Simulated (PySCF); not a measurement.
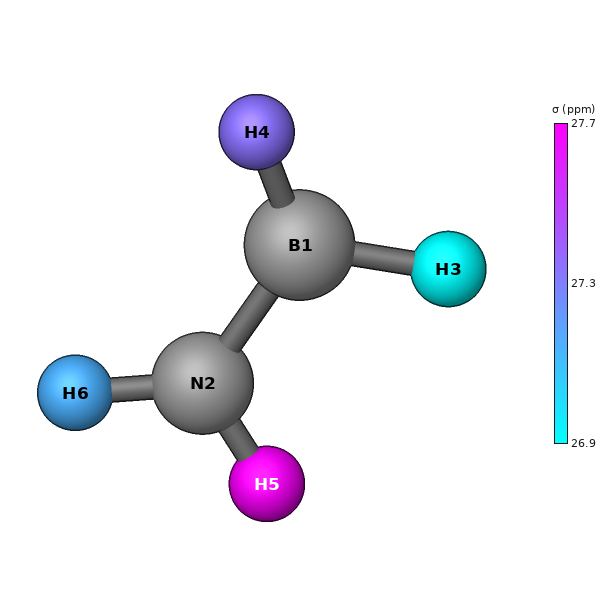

Atoms are coloured by their isotropic NMR shieldings (H only, the others grey). Geometry: a distorted geometry made from a computed GFN2-xTB structure, not a minimum. Method: GIAO PBE0/pcSseg-1 NMR shielding, non-relativistic, gas phase (PySCF 2.14.0).

Give the isotropic NMR shieldings of the H atoms atom by atom.

```json
{"atom": "H3", "σ (ppm)": "26.90"}
{"atom": "H4", "σ (ppm)": "27.34"}
{"atom": "H5", "σ (ppm)": "27.70"}
{"atom": "H6", "σ (ppm)": "27.14"}
```

Timing: the PBE0/pcSseg-1 NMR shielding run behind this (6 atoms in its input) took 1.9 s of wall time on one thread (processor not recorded).
